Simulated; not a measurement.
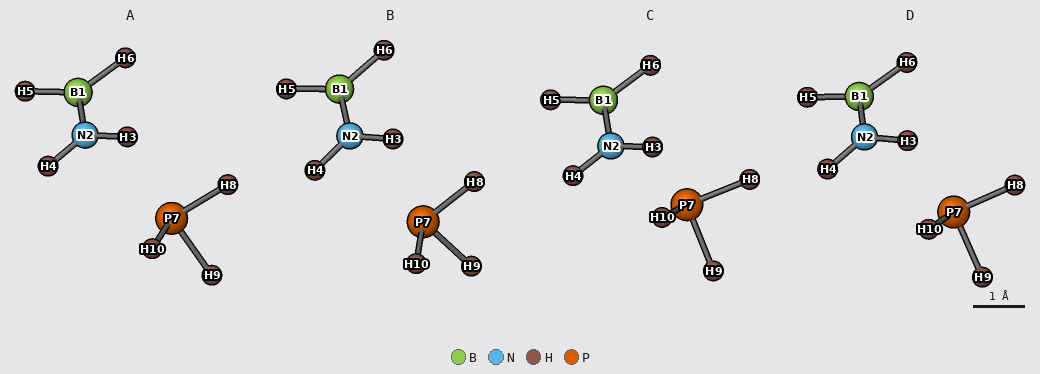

4 geometries from one relaxation of BPNH7, in shuffled order. Style: ball-and-stick. Shown from a free direction.

The run was meant to prepare an end point of a later path (reaction) calculation, from a guessed geometry; whether the relaxed structure still is that end point isn't judged here.

These are results of RKS revPBE-D4/6-31G* in the program, not measurements. Settings: no spin polarisation; force threshold 0.03 eV/Å; at most 50 steps.

Order the frames from highest to lowest energy.

C, D, A, B. They are steps 0, 2, 4, 11, at +0.259 eV, +0.041 eV, +0.018 eV relative to the last. The largest move after the best rigid fit is that of H10, 0.97 Å. Largest moves by element: H 0.97 Å, P 0.35 Å, B 0.26 Å, N 0.20 Å. Some distances before and after: B1–N2 1.475 → 1.405 Å, P7–H10 1.426 → 1.437 Å. Among the angles between lasting bonds that change: H9–P7–H10 96.0° → 92.6°. The energy falls by 0.259 eV in 9 accepted moves (11 points after the start). The largest force component goes from 2.3 to 0.026 eV/Å. The line search rejected the trial steps at points 6, 9 of the run, counted from 0. The run took 28 s on 1 thread of Arm Neoverse V1 (shared host), peak memory 0.13 GiB.

Limits of the set-up: the start holds two separate molecules, 2.3 Å apart at their closest, whose relative position is a soft coordinate.
